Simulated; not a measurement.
# Electron scattering at the Σ3 (112) boundary in bcc Nb with Cu (substitutional), part 2 of 2

How much does the Σ3 (112) boundary in bcc Nb with Cu (substitutional) reflect electrons?

unnamed code; plane-wave DFT, PBE, PAW files; relaxation of a bicrystal slab with its lowest layers held; PAW set soft_1 (the session's first sound run).

So far. Step 2 (Relaxing the bicrystal): The largest force component on a free atom ends at 0.019 eV/Å, under the tolerance of 0.03, after 5 steps.

## Step 3: Transmission across the boundary

This step: plane-wave DFT, PBE, PAW files; ballistic transport by layer matching (Landauer), zero bias; boundary relaxed in a short slab, bulk layers laid on; PAW set soft_1.

System of this step: Σ3 (112) boundary in bcc Nb with Cu (substitutional). The cell holds 33 atoms: 32 Nb and 1 Cu. Its edges and angles: a = 2.863 Å, b = 4.676 Å, c = 51.088 Å, α = 90.0°, β = 90.0°, γ = 90.0°. It derives from Nb. Regions: lower grain, 13 atoms (13 Nb); boundary, 9 atoms (8 Nb and 1 Cu); upper grain, 11 atoms (11 Nb). Vacuum lies along c.

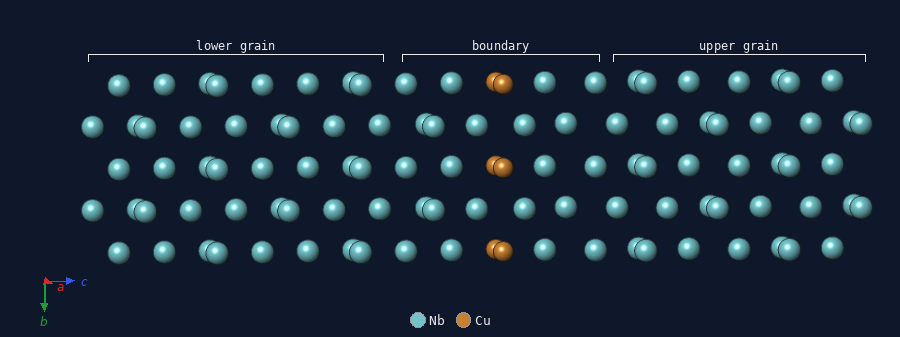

The cell of this step (niobium teal, copper orange). 1×2×1 cells are drawn. Some periodic images of atoms are drawn too.

input.yaml

```yaml
crystal:
  lattice:
    - [2.8633397925, 0.0, 0.0]
    - [0.0, 4.6758143013, 0.0]
    - [0.0, 0.0, 51.0877016163]
  atoms:
    - { symbol: Nb, position: [-5.6666666666, -8.4999999999, 0.0782967304] }
    - { symbol: Nb, position: [-5.3333333333, -7.9999999999, 0.1047177922] }
    - { symbol: Nb, position: [-5.0, -7.4999999999, 0.131138854] }
    - { symbol: Nb, position: [-4.6666666666, -6.9999999999, 0.1575599159] }
    - { symbol: Nb, position: [-4.3333333333, -6.4999999999, 0.1839809777] }
    - { symbol: Nb, position: [-4.0, -5.9999999999, 0.2104020395] }
    - { symbol: Nb, position: [-3.6666666666, -5.4999999999, 0.2368231013] }
    - { symbol: Nb, position: [-3.3333333333, -4.9999999999, 0.2632441632] }
    - { symbol: Nb, position: [-3.0, -4.4999999999, 0.289665225] }
    - { symbol: Nb, position: [-2.6666666666, -4.0, 0.3160862868] }
    - { symbol: Nb, position: [-2.3333333333, -3.5, 0.3425073486] }
    - { symbol: Nb, position: [-2.0, -3.0, 0.3689284104] }
    - { symbol: Nb, position: [-1.6666666666, -2.5, 0.3953494723] }
    - { symbol: Nb, position: [0.6666666667, 0.0, 0.4217705341] }
    - { symbol: Nb, position: [0.0067893759, 0.5, 0.4495454677] }
    - { symbol: Nb, position: [0.3311245693, 0.0, 0.4746830155] }
    - { symbol: Nb, position: [0.6528150442, 0.5, 0.5000218415] }
    - { symbol: Cu, position: [0.0126487204, 0.0, 0.5262882498] }
    - { symbol: Nb, position: [0.6522594275, 0.5, 0.5528532625] }
    - { symbol: Nb, position: [0.3338816784, 0.0, 0.5777462944] }
    - { symbol: Nb, position: [0.0155344188, 0.5, 0.6035063752] }
    - { symbol: Nb, position: [0.6714387919, 0.0, 0.6310715896] }
    - { symbol: Nb, position: [-1.6618945414, -2.5, 0.6574926514] }
    - { symbol: Nb, position: [-1.9952278748, -3.0, 0.6839137132] }
    - { symbol: Nb, position: [-2.3285612081, -3.5, 0.710334775] }
    - { symbol: Nb, position: [-2.6618945414, -4.0, 0.7367558368] }
    - { symbol: Nb, position: [-2.9952278748, -4.4999999999, 0.7631768987] }
    - { symbol: Nb, position: [-3.3285612081, -4.9999999999, 0.7895979605] }
    - { symbol: Nb, position: [-3.6618945414, -5.4999999999, 0.8160190223] }
    - { symbol: Nb, position: [-3.9952278748, -5.9999999999, 0.8424400841] }
    - { symbol: Nb, position: [-4.3285612081, -6.4999999999, 0.868861146] }
    - { symbol: Nb, position: [-4.6618945414, -6.9999999999, 0.8952822078] }
    - { symbol: Nb, position: [-4.9952278748, -7.4999999999, 0.9217032696] }
kpoints:
  mp_grid: { grid: [9, 6, 1] }
hamiltonian:
  xc: pbe
  pseudopotentials: { kind: paw, paw: { folder: soft_1 } }
scf:
  occupations: { method: fermi_dirac, width: 0.1 }
output:
  transmission:
    leads: [[7, 8], [26, 27]]
    kmesh: [22, 14]
    e_range: [-0.1, 0.1]
    de: 0.05
  write_potential: true
  write_density: true
  volumetric_format: npy
  elf: true
```

The run is started by

```console
> dft run input.yaml --threads 4 --pin off --max-ram 15360MiB --backend cpu --events-out ev --progress --plain --runs-dir out
```

Numbers of over 12 decimals in the logs are rounded to 6 here.

Output:

```text
[...]
Crystal: 33 atoms, lattice volume = 683.985 Å³
Basis set: ecut = 420 eV, 13389 PW (Γ)
Bands: 261, of which v1, the nominal top of the filled ones, is band 218 counted from 1 (217 counted from 0)
Symmetry: 2 space group operations
[...]
k-points: 20 of 54 (time reversal used)
[...]
SCF iter   1: F=—  HF=-152322.699813 eV  |F-HF|=—  |Δ(HF+E_count)|=         —  Δρ=2.37e-1  dr2=1.19e3  ethr=3.10e-3  ⟨swp⟩=7.8  Hψ=20221  notcnv=0
[...]
SCF iter  14: F=-152295.113945 eV  HF=-152295.113945 eV  |F-HF|=1.77e-8  |Δ(HF+E_count)|=   4.34e-8  Δρ=8.01e-7  dr2=2.14e-8  ethr=2.30e-11  ⟨swp⟩=18.4  Hψ=18817  notcnv=0
SCF 1 converged in 14 iterations: F = -152295.113945 eV  dr2 = 2.14e-8
[...]
transmission: 491 of 4896 steps passed
transmission: 981 of 4896 steps passed
[...]
transmission: 4896 of 4896 steps passed
WARN: The output density's exchange-correlation potential varies sharply where the density is thin. Do not read a vacuum level from v_tot or v_xc, or from such a field of the output density. On a cell that repeats whose density bears no net charge and no dipole along the vacuum's axis use v_es (v_loc + v_h of the components); under efield.dipole_correction with no amplitude use v_es + v_field, which holds any externa [...]
SCF converged after 14 iterations
Free energy (F): -152295.113945 eV
[...]
Internal energy: -152293.624476 eV  (E = F + TS)
E sigma→0 (E₀):  -152294.369210 eV
Entropy (-TS):   -1.489470 eV (-45.135 meV/atom)
Fermi energy:    14.877262 eV
[...]
--- Band table (eV; the first three rows and the last of 20) ---
  k-point 0: bands = [... 214 lower, 14.7365, 14.8089, 14.8109, 14.8681, 14.9481, 14.9771, 15.0052, 15.0270, ... 39 higher]
  k-point 1: bands = [... 214 lower, 14.9101, 14.9210, 14.9612, 14.9951, 15.0090, 15.0159, 15.0260, 15.0473, ... 39 higher]
  k-point 2: bands = [... 214 lower, 14.8205, 14.8368, 14.8673, 14.9806, 15.0180, 15.0645, 15.0680, 15.2039, ... 39 higher]
  k-point 19: bands = [... 214 lower, 14.9364, 15.0047, 15.1266, 15.1762, 15.2421, 15.2691, 15.3983, 15.4264, ... 39 higher]
--- Transmission ---
  basis      : 119 plane waves across, 51 finite elements along
  points     : 96, standing for a mesh of 22 x 14
  energies   : 5 from -0.100000 to 0.100000 eV about the Fermi level, 0.050000 eV apart; the leads are filled to 0.000000 eV, and channels, transmission and decay are at 0.000000 eV
  crystal 0  : Nb2, at the sites [7, 8], period 2.6996 Å, over 18.90 Å; its Hamiltonian steps by up to 11.3 meV
    offset         : up to 0.0000 Å between an atom of the period and one for which it stands
    channels       : 3.094156e0 a spin
    conductance    : none, the energies end too early or step too widely for 300 K: set another output.transmission.e_range or a lower de, or, where they end at an eighth of basis.ecutwfc, a higher one
[...]
channels       : 3.107143e0 a spin
[...]
junction   : crystal 0 to crystal 1, 14.12 to 36.96 Å
    transmission   : 1.388229e0 a spin
[...]
```

It took 6.2 min on 4 threads of Intel Xeon Platinum 8488C (Sapphire Rapids), shared host; peak memory 5.8 GiB; 22 min of CPU time.

In the SCF lines HF is the Harris–Foulkes energy and dr2 the Hartree energy of the density residual, in eV; the loop may stop once dr2 is under the threshold and the program's other checks hold. Hψ counts applications of the Hamiltonian.

This step gave:

```yaml
free_energy: -152295.1139 eV
energy_at_zero_smearing: -152294.3692 eV
fermi_energy: 14.88 eV
cell_area: 13.39 Å²
transmission_per_spin_nearest_the_fermi_level: 1.388
open_channels_per_spin_nearest_the_fermi_level: 3.094
open_channels_per_spin_upper_lead: 3.107
step_of_the_lead_s_potential: 11.3 meV
step_of_the_upper_lead_s_potential: 9.8 meV
```

Per spin. Transmission, zone mean against energy, zero at the Fermi level:

```csv
energy (eV),"transmission, zone mean"
-0.1000,1.51
-0.0500,1.43
0.0000,1.39
0.0500,1.36
0.1000,1.28
```

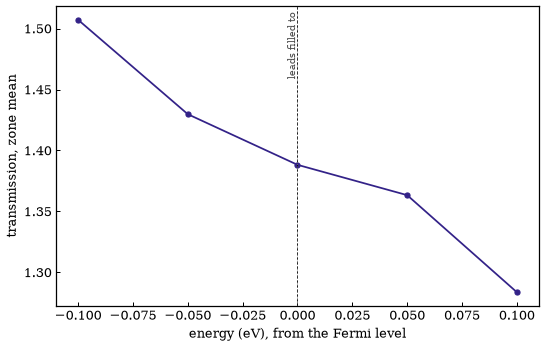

Transmission, zone mean, plotted against energy.

Per spin. Table of open channels, zone mean by energy, zero at the Fermi level:

```csv
energy (eV),lead,upper lead
-0.1000,3.50,3.50
-0.0500,3.28,3.28
0.0000,3.09,3.11
0.0500,3.01,3.01
0.1000,2.87,2.87
```

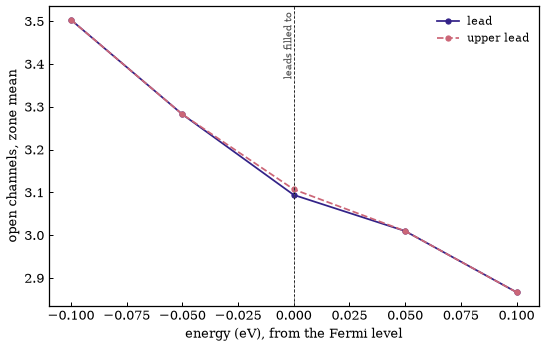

Open channels, zone mean, plotted against energy.

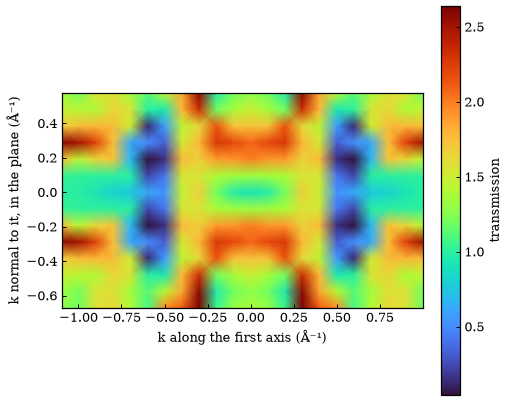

Transmission over k1 and k2. At 0.0000 eV from the Fermi level.

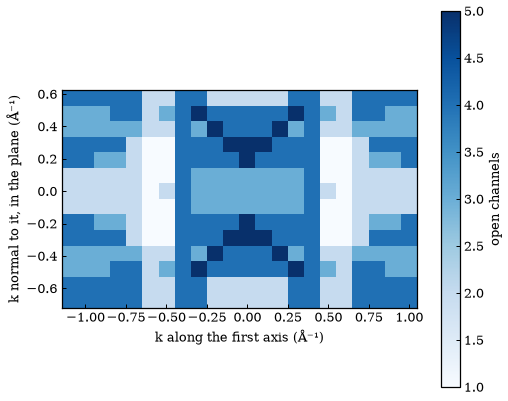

Open channels over k1 and k2. At 0.0000 eV from the Fermi level.

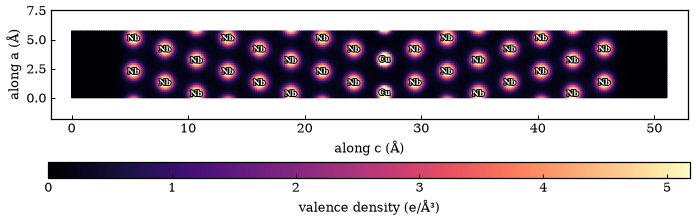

Valence density in the ca plane at fractional y = 0.000, with atoms of Nb and Cu within 0.2 Å of it. It is the smooth field of the valence electrons, not physical close to the nuclei. The map starts off the cell's origin, so that atoms lie inside it.

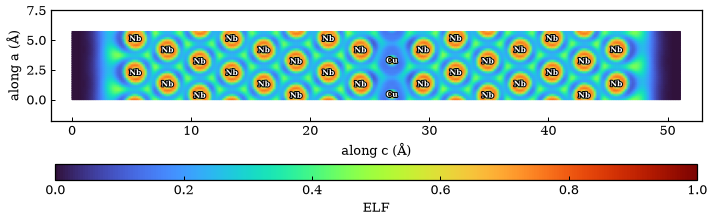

ELF in the ca plane at fractional y = 0.000, with atoms of Nb and Cu within 0.2 Å of it. It is the smooth field of the valence electrons, not physical close to the nuclei. The map starts off the cell's origin, so that atoms lie inside it.

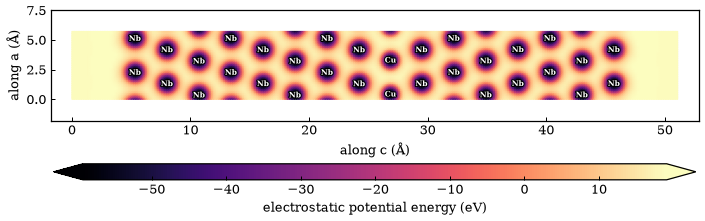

Electrostatic potential energy in the ca plane at fractional y = 0.000, with atoms of Nb and Cu within 0.2 Å of it. With pseudopotentials it is smooth inside the atoms' cores, unlike the true potential. The map starts off the cell's origin, so that atoms lie inside it.

Over the solved energies the transmission per spin lies between 1.28 and 1.51, out of 3.15 channels of the lead on average (up to 3.50).

## Step 4: Specific resistance

This step: plane-wave DFT, PBE, PAW files; ballistic transport by layer matching (Landauer), zero bias; specific resistance of the boundary; PAW set soft_1.

Numbers from this step:

```yaml
area_resistance: 0.6911 fΩ m²
t_over_the_leads_mean_channel_count: 0.4423
```

Averaged over the energies near the Fermi level, 44.2 % of the channels pass, which makes 0.691 fΩ m².

By hand, with T and the leads' channels N averaged over the energies near the Fermi level: RA = A (h/2e²)(1/T − ½[1/N₁ + 1/N₂]) = 13.39×10⁻²⁰ m² × 12 906 Ω × (1/1.394 − ½[1/3.151 + 1/3.154]) = 0.691 fΩ m².

## Step 5: Outcome

| Quantity | Value |
| --- | --- |
| specific resistance of the boundary | 0.691 fΩ m² |
| share of channels that pass | 0.442 |

What this shows: The boundary has a specific resistance of 0.69 fΩ m². The boundary reflects 56 % of the channels; 0.69 fΩ m² is 6.9×10⁻¹² Ω·cm². One Cu in 13.4 Å² of boundary is a high coverage. Each plane of this narrow cell holds one atom, so the solute fills a whole plane. One starting structure was relaxed; another shift or atom count at the boundary may lie lower.

[Logs are printed without paths, hosts, clocks, repeated set-up lines and the standing remarks that a program may print on its own settings, such as how far it seeks lower states.]

[Hosts, paths, dates, database ids (printed as entryN), source tags and the programs' standing remarks are cut or masked in the printed files.]
